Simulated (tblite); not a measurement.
C3H8GeO2S: saddle-point search

- system: C3H8GeO2S
- method: GFN2-xTB saddle search (eigenvector following) and harmonic vibrations, gas phase (tblite 0.8.0)

The run did not end well.

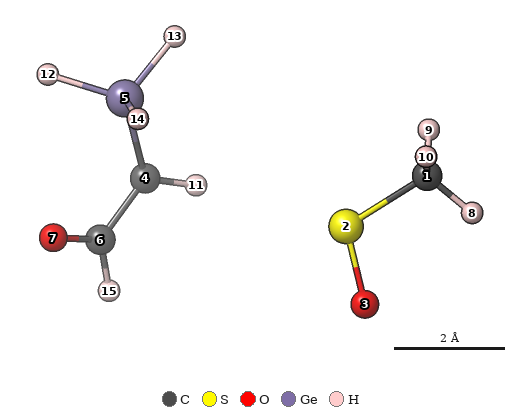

Figure 1. The starting structure (ball-and-stick view, seen at a tilt; atoms are numbered from 1 in the order of the input). Sticks mark near contacts. Bond lengths as drawn: C–C 1.41 Å, C–Ge 1.94 Å, C–H 1.08 to 1.11 Å, C–O 1.23 Å, C–S 1.82 Å, Ge–H 1.48 to 1.50 Å and O–S 1.47 Å.

What the run reported

| quantity | value |
| --- | --- |
| outcome | not converged |
| total energy | −643.6989 eV |
| point group | C1 |
| hardware | 1 CPU thread, shared host |
| wall time | 31 s |
| peak memory | 0.2 GiB |

What went wrong

The run did not converge. At least one of its steps failed, so the values that rest on that step are not results.

The input
```
{"job": {"xc": "GFN2-xTB", "basis": "xTB", "kind": "saddle"}, "charge": 0, "multiplicity": 1}
C      3.624976    -0.088337    -0.204023
S      2.040038    -0.939324     0.101047
O      2.324152    -2.348142     0.393167
C     -2.016259    -0.178023    -0.601609
Ge    -1.926478     1.608301     0.147348
C     -2.729376    -1.082011     0.207035
O     -3.235545    -0.688870     1.261592
H      4.327825    -0.884529    -0.413626
H      3.431275     0.511578    -1.087185
H      3.967629     0.545755     0.618768
H     -1.326946    -0.565283    -1.340033
H     -3.296633     2.151437     0.327593
H     -1.174481     2.472544    -0.816424
H     -1.220832     1.637725     1.466114
H     -2.789346    -2.152820    -0.059765
```

The first line tells a small driver script what to run in tblite; the rest is the geometry in Å.

Launched with:
```bash
OMP_NUM_THREADS=1 python <driver script> task.json out
```

Output
```
step      E/eV     max force
  0    -643.62272   0.5768
  1    -643.68985   0.3222
  2    -643.70232   0.4741
  3    -643.71043   0.2275
  4    -643.71338   0.3090
  5    -643.71512   0.3787
  6    -643.71905   0.2132
  7    -643.71945   0.1740
  8    -643.71772   0.1430
  9    -643.72292   0.2173
 10    -643.71975   0.2943
 11    -643.72269   0.1466
 12    -643.72440   0.2141
 13    -643.72392   0.1843
 14    -643.72351   0.1664
 15    -643.72203   0.2045
 16    -643.72412   0.0809
 17    -643.72520   0.2826
 18    -643.72405   0.0574
 19    -643.72317   0.0595
 20    -643.72240   0.0792
 21    -643.72167   0.0653
 22    -643.72022   0.1204
 23    -643.72134   0.0473
 24    -643.72065   0.0488
 25    -643.71996   0.0503
 26    -643.71939   0.0471
 27    -643.71804   0.0721
 28    -643.71747   0.0798
 29    -643.71661   0.1158
 30    -643.71759   0.1575
 31    -643.71728   0.0892
 32    -643.71607   0.1660
 33    -643.71707   0.0617
 34    -643.71626   0.0592
 35    -643.71500   0.0989
 36    -643.71411   0.0832
 37    -643.71194   0.1242
 38    -643.71015   0.1462
 39    -643.71046   0.2423
 40    -643.71202   0.2657
 41    -643.71161   0.0844
 42    -643.70998   0.1444
 43    -643.70894   0.1450
 44    -643.70721   0.3317
 45    -643.70780   0.1006
 46    -643.70811   0.0357
 47    -643.70911   0.0917
 48    -643.70892   0.0230
 49    -643.70992   0.0187
 50    -643.71131   0.0617
 51    -643.71068   0.0182
 52    -643.71178   0.0314
 53    -643.71287   0.0263
 54    -643.71421   0.0524
 55    -643.71480   0.0432
 56    -643.71339   0.0583
 57    -643.71330   0.1156
 58    -643.71302   0.0348
 59    -643.71211   0.0276
 60    -643.71067   0.0345
 61    -643.70948   0.0312
 62    -643.70764   0.0646
 63    -643.70884   0.0193
 64    -643.70774   0.0251
 65    -643.70673   0.0314
 66    -643.70575   0.0181
 67    -643.70390   0.0332
 68    -643.70212   0.0145
 69    -643.70038   0.0286
 70    -643.69888   0.1084
lowest wavenumbers (cm-1): -15.6 14.2 22.7 36.3 39.5 54.7
```

Trajectory as extended XYZ (Å, eV, eV/Å), 12 frames, from step=0 to step=70
```
15
Properties=species:S:1:pos:R:3:forces:R:3 step=0 energy=-643.62272
C     3.6250   -0.0883   -0.2040    0.0160  -0.1630  -0.0850
S     2.0400   -0.9393    0.1010   -0.5060   0.0230   0.2760
O     2.3242   -2.3481    0.3932    0.1760   0.1680  -0.0320
C    -2.0163   -0.1780   -0.6016    0.4220  -0.1630   0.1850
Ge   -1.9265    1.6083    0.1473   -0.1750  -0.2010  -0.0350
C    -2.7294   -1.0820    0.2070   -0.0400   0.1340   0.2720
O    -3.2355   -0.6889    1.2616   -0.0550  -0.0280  -0.1160
H     4.3278   -0.8845   -0.4136    0.2850   0.1260  -0.0170
H     3.4313    0.5116   -1.0872    0.2150   0.1350   0.0170
H     3.9676    0.5458    0.6188   -0.2340  -0.2640  -0.1620
H    -1.3269   -0.5653   -1.3400   -0.1810   0.0600  -0.1410
H    -3.2966    2.1514    0.3276    0.0020   0.0400   0.0010
H    -1.1745    2.4725   -0.8164    0.0370   0.0380   0.0070
H    -1.2208    1.6377    1.4661    0.0100  -0.0340  -0.0720
H    -2.7893   -2.1528   -0.0598    0.0270   0.1280  -0.0970
15
Properties=species:S:1:pos:R:3:forces:R:3 step=6 energy=-643.71905
C     3.6789   -0.1230   -0.2304    0.0130   0.0820   0.0050
S     2.0053   -0.7931    0.0963    0.0350  -0.1620   0.0620
O     2.2098   -2.1660    0.5747   -0.0330   0.2010  -0.0630
C    -1.9900   -0.2102   -0.5995    0.0640  -0.0430  -0.0280
Ge   -1.9471    1.5762    0.1275   -0.0050   0.0190   0.0080
C    -2.6904   -1.0926    0.2409   -0.0040   0.0110   0.0290
O    -3.1781   -0.6942    1.3009    0.0250  -0.0110  -0.0570
H     4.3198   -0.9333   -0.5658   -0.0290   0.0480   0.0160
H     3.5866    0.6465   -0.9937    0.0190  -0.0720   0.0940
H     4.0815    0.3123    0.6851   -0.0600  -0.0710  -0.1150
H    -1.5283   -0.5563   -1.5138   -0.0620   0.0240   0.0620
H    -3.3219    2.1001    0.3579    0.0460  -0.0110  -0.0120
H    -1.2412    2.4840   -0.8398   -0.0010  -0.0230   0.0210
H    -1.1906    1.6001    1.4146   -0.0100   0.0000  -0.0260
H    -2.7944   -2.1505   -0.0547    0.0020   0.0080   0.0020
15
Properties=species:S:1:pos:R:3:forces:R:3 step=12 energy=-643.72440
C     3.8569   -0.1180   -0.2569   -0.0220   0.0580   0.0160
S     2.1117   -0.6757   -0.2198    0.0620  -0.0630   0.0340
O     2.1346   -2.0207    0.3637   -0.0240   0.0970  -0.0370
C    -2.0062   -0.2795   -0.4768   -0.0090  -0.0260   0.0150
Ge   -2.0027    1.5473    0.1453   -0.0150   0.0230   0.0350
C    -2.8374   -1.0906    0.3163   -0.0510   0.0590   0.0930
O    -3.4469   -0.6148    1.2793    0.1110  -0.0680  -0.1700
H     4.4729   -0.9183   -0.6558   -0.0170   0.0150   0.0040
H     3.9109    0.7648   -0.8875   -0.0080  -0.0600   0.0580
H     4.1840    0.1207    0.7540   -0.0470  -0.0250  -0.0790
H    -1.4734   -0.6851   -1.3246   -0.0290   0.0150   0.0600
H    -3.3766    2.1294    0.0999    0.0730  -0.0260   0.0000
H    -1.1090    2.3630   -0.7460   -0.0040  -0.0110   0.0180
H    -1.4799    1.6384    1.5415   -0.0140  -0.0070  -0.0680
H    -2.9390   -2.1608    0.0673   -0.0050   0.0180   0.0200
15
Properties=species:S:1:pos:R:3:forces:R:3 step=19 energy=-643.72317
C     4.0063   -0.1682   -0.2583    0.0010   0.0140   0.0120
S     2.2186   -0.5489   -0.3558    0.0170  -0.0330   0.0210
O     2.0667   -1.9096    0.1682   -0.0100   0.0540  -0.0230
C    -2.0196   -0.2865   -0.3951    0.0010  -0.0030   0.0070
Ge   -2.1216    1.5664    0.1334    0.0010  -0.0030   0.0060
C    -2.8807   -1.0904    0.3726    0.0030   0.0060   0.0050
O    -3.5762   -0.5932    1.2599    0.0090  -0.0050  -0.0120
H     4.5645   -0.9586   -0.7530   -0.0250   0.0300   0.0120
H     4.1688    0.7855   -0.7495   -0.0070  -0.0390   0.0240
H     4.3073   -0.1138    0.7856   -0.0300  -0.0060  -0.0500
H    -1.4048   -0.7130   -1.1717    0.0050  -0.0030   0.0070
H    -3.5069    2.0899   -0.0225    0.0230  -0.0060  -0.0020
H    -1.2039    2.3753   -0.7363    0.0070  -0.0060   0.0020
H    -1.6923    1.7394    1.5497    0.0020  -0.0030  -0.0130
H    -2.9263   -2.1743    0.1728    0.0030   0.0040   0.0030
15
Properties=species:S:1:pos:R:3:forces:R:3 step=25 energy=-643.71996
C     4.1270   -0.1973   -0.2646   -0.0070   0.0020   0.0030
S     2.3130   -0.4226   -0.3552    0.0110  -0.0310   0.0150
O     2.0547   -1.7992    0.0784   -0.0070   0.0460  -0.0190
C    -2.0592   -0.2991   -0.3518    0.0050  -0.0060   0.0020
Ge   -2.1950    1.5650    0.1257    0.0060  -0.0010   0.0010
C    -2.9460   -1.0915    0.3984   -0.0020   0.0050   0.0080
O    -3.6834   -0.5795    1.2427    0.0150  -0.0060  -0.0150
H     4.6119   -0.9767   -0.8459   -0.0200   0.0210   0.0100
H     4.3590    0.7831   -0.6654   -0.0070  -0.0190   0.0080
H     4.4468   -0.2695    0.7715   -0.0210  -0.0010  -0.0210
H    -1.4054   -0.7401   -1.0876    0.0020  -0.0020   0.0100
H    -3.5769    2.0720   -0.0940    0.0120  -0.0030  -0.0030
H    -1.2519    2.3605   -0.7285    0.0080  -0.0050   0.0010
H    -1.8209    1.7752    1.5522    0.0040  -0.0020  -0.0040
H    -2.9734   -2.1803    0.2242    0.0020   0.0010   0.0030
15
Properties=species:S:1:pos:R:3:forces:R:3 step=31 energy=-643.71728
C     4.2694   -0.2591   -0.2679   -0.0170   0.0250   0.0120
S     2.4479   -0.2901   -0.4440   -0.0040  -0.0670   0.0220
O     2.0344   -1.6671   -0.1486    0.0140   0.0850  -0.0230
C    -2.0718   -0.2911   -0.2617    0.0060  -0.0080   0.0010
Ge   -2.3214    1.5839    0.1208    0.0000  -0.0020   0.0050
C    -2.9851   -1.0911    0.4487   -0.0170   0.0150   0.0230
O    -3.8090   -0.5790    1.2093    0.0430  -0.0220  -0.0420
H     4.7017   -1.0194   -0.9107   -0.0050  -0.0050  -0.0070
H     4.6132    0.7285   -0.5564   -0.0180  -0.0280   0.0140
H     4.5336   -0.4678    0.7653   -0.0170   0.0050  -0.0200
H    -1.3381   -0.7332   -0.9179   -0.0120   0.0070   0.0210
H    -3.7015    2.0195   -0.2292    0.0210  -0.0060   0.0000
H    -1.3455    2.3851   -0.6898    0.0050  -0.0040   0.0030
H    -2.0738    1.8671    1.5629    0.0020  -0.0030  -0.0140
H    -2.9540   -2.1862    0.3191    0.0000   0.0090   0.0060
15
Properties=species:S:1:pos:R:3:forces:R:3 step=38 energy=-643.71015
C     4.4639   -0.3443   -0.2728   -0.0110   0.0030  -0.0060
S     2.6604   -0.1739   -0.5250    0.0120   0.0230   0.0010
O     2.0987   -1.5185   -0.3645   -0.0250  -0.0160  -0.0020
C    -2.1253   -0.2600   -0.1747    0.0110  -0.0100   0.0000
Ge   -2.5019    1.6120    0.1119   -0.0140  -0.0020   0.0160
C    -3.0425   -1.0832    0.5040   -0.0580   0.0360   0.0470
O    -3.9457   -0.5909    1.1855    0.1080  -0.0530  -0.0830
H     4.8555   -1.0730   -0.9761   -0.0090   0.0000  -0.0030
H     4.9130    0.6279   -0.4384   -0.0010   0.0040   0.0020
H     4.6530   -0.6840    0.7410   -0.0080  -0.0030   0.0060
H    -1.3217   -0.6847   -0.7583   -0.0400   0.0210   0.0380
H    -3.8779    1.9547   -0.3467    0.0410  -0.0100   0.0060
H    -1.5166    2.4350   -0.6638    0.0030   0.0000   0.0030
H    -2.3705    1.9620    1.5564    0.0000  -0.0100  -0.0370
H    -2.9424   -2.1791    0.4214   -0.0090   0.0180   0.0120
15
Properties=species:S:1:pos:R:3:forces:R:3 step=44 energy=-643.70721
C     4.6292   -0.4692   -0.3214   -0.0050  -0.0150   0.0000
S     2.8885    0.0110   -0.5955    0.0130   0.1090  -0.0170
O     2.1012   -1.2179   -0.4680   -0.0770  -0.0880   0.0070
C    -2.1122   -0.2008   -0.0264   -0.0200  -0.0370   0.0210
Ge   -2.6955    1.6378    0.1162   -0.0330  -0.0100   0.0210
C    -3.0505   -1.0858    0.5407   -0.1270   0.0970   0.0720
O    -4.0874   -0.6581    1.0609    0.2760  -0.1050  -0.1510
H     4.9206   -1.2023   -1.0664   -0.0030  -0.0250  -0.0190
H     5.2348    0.4235   -0.4096    0.0250   0.0430   0.0020
H     4.7263   -0.9021    0.6688    0.0050  -0.0140   0.0280
H    -1.1921   -0.5668   -0.4638   -0.1110   0.0410   0.0580
H    -4.0016    1.8335   -0.5835    0.0900  -0.0100   0.0380
H    -1.6670    2.5292   -0.5176   -0.0220  -0.0140   0.0080
H    -2.8484    2.0393    1.5484    0.0140  -0.0290  -0.0830
H    -2.8459   -2.1712    0.5171   -0.0260   0.0580   0.0150
15
Properties=species:S:1:pos:R:3:forces:R:3 step=50 energy=-643.71131
C     4.6325   -0.4738   -0.3096   -0.0090   0.0020  -0.0120
S     2.9197    0.1137   -0.5787   -0.0100  -0.0590   0.0100
O     2.0664   -1.0811   -0.5421    0.0260   0.0560   0.0000
C    -2.1268   -0.2298   -0.0206    0.0070   0.0000   0.0000
Ge   -2.6731    1.6170    0.1030    0.0060  -0.0010   0.0000
C    -3.0739   -1.0945    0.5583    0.0010  -0.0010   0.0030
O    -4.1019   -0.6488    1.0703    0.0070  -0.0030  -0.0060
H     4.8889   -1.1949   -1.0813   -0.0150   0.0280   0.0200
H     5.2872    0.3896   -0.3579   -0.0220  -0.0240  -0.0050
H     4.7000   -0.9489    0.6649   -0.0150   0.0060  -0.0120
H    -1.2161   -0.6123   -0.4540    0.0060   0.0000   0.0040
H    -3.9816    1.8289   -0.5735    0.0050  -0.0020  -0.0030
H    -1.6439    2.4826   -0.5581    0.0060  -0.0010   0.0010
H    -2.7930    2.0335    1.5284    0.0020   0.0000   0.0000
H    -2.8843   -2.1813    0.5510    0.0040   0.0010   0.0010
15
Properties=species:S:1:pos:R:3:forces:R:3 step=57 energy=-643.71330
C     4.6196   -0.4218   -0.3438   -0.0130   0.0060   0.0010
S     2.8891    0.1095   -0.6019   -0.0230   0.0020   0.0040
O     2.0709   -1.1066   -0.5272    0.0000   0.0130   0.0000
C    -2.1283   -0.2857    0.0540   -0.0260  -0.0320   0.0160
Ge   -2.5892    1.5876    0.1137   -0.0080   0.0190  -0.0050
C    -3.1653   -1.0944    0.5583   -0.0250   0.0470   0.0100
O    -4.2111   -0.5912    0.9754    0.1020  -0.0320  -0.0440
H     4.9044   -1.1099   -1.1334   -0.0020  -0.0130  -0.0150
H     5.2428    0.4642   -0.3674   -0.0010   0.0090  -0.0040
H     4.7006   -0.9208    0.6166   -0.0070  -0.0100   0.0160
H    -1.2047   -0.7180   -0.3005   -0.0290   0.0090   0.0160
H    -3.8175    1.8576   -0.6873    0.0380  -0.0080   0.0190
H    -1.4575    2.3929   -0.4548   -0.0180  -0.0130   0.0130
H    -2.8225    2.0261    1.5201    0.0080  -0.0060  -0.0290
H    -3.0313   -2.1894    0.5782    0.0030   0.0090   0.0000
15
Properties=species:S:1:pos:R:3:forces:R:3 step=63 energy=-643.70884
C     4.7118   -0.4726   -0.3601   -0.0080  -0.0030  -0.0020
S     3.0008    0.1656   -0.4734   -0.0030  -0.0130   0.0030
O     2.1266   -1.0125   -0.5140   -0.0010   0.0130   0.0020
C    -2.1650   -0.2566    0.0737    0.0040  -0.0020   0.0010
Ge   -2.6865    1.6014    0.0939    0.0020   0.0000   0.0000
C    -3.1803   -1.0903    0.5781   -0.0020   0.0030   0.0020
O    -4.2466   -0.6152    0.9720    0.0170  -0.0060  -0.0070
H     4.9241   -1.0851   -1.2318   -0.0110   0.0090   0.0100
H     5.3791    0.3808   -0.3213   -0.0100  -0.0060  -0.0020
H     4.8097   -1.0759    0.5378   -0.0100   0.0050  -0.0070
H    -1.2246   -0.6646   -0.2622    0.0010   0.0020   0.0040
H    -3.9107    1.8160   -0.7257    0.0090  -0.0020   0.0000
H    -1.5759    2.4324   -0.4734    0.0040  -0.0010   0.0010
H    -2.9522    2.0565    1.4875    0.0030  -0.0020  -0.0040
H    -3.0103   -2.1797    0.6189    0.0040   0.0020   0.0000
15
Properties=species:S:1:pos:R:3:forces:R:3 step=70 energy=-643.69888
C     4.8854   -0.5012   -0.4232   -0.0330  -0.0350  -0.0220
S     3.2028    0.2216   -0.3281    0.0570  -0.0790  -0.0050
O     2.2701   -0.9103   -0.3868    0.0140   0.0340   0.0020
C    -2.2718   -0.2620    0.1399   -0.0070  -0.0050   0.0030
Ge   -2.7808    1.5996    0.0867    0.0190  -0.0170  -0.0090
C    -3.3236   -1.0828    0.5886    0.0110   0.0080  -0.0020
O    -4.4127   -0.5969    0.8975    0.0140  -0.0060  -0.0060
H     4.9893   -1.0458   -1.3605   -0.0210   0.0550   0.0910
H     5.5972    0.3153   -0.3741   -0.0210  -0.0130  -0.0100
H     5.0306   -1.1844    0.4108   -0.0290   0.0410  -0.0550
H    -1.3126   -0.6798   -0.1232   -0.0020   0.0040   0.0020
H    -3.9398    1.8046   -0.8239   -0.0020  -0.0030  -0.0070
H    -1.6266    2.4139   -0.4136   -0.0010  -0.0060   0.0030
H    -3.1455    2.0806    1.4473   -0.0010   0.0050   0.0160
H    -3.1619   -2.1723    0.6627    0.0050   0.0170  -0.0030
```

Hardware used: one thread of Arm Neoverse N1. The machine was shared with other jobs.
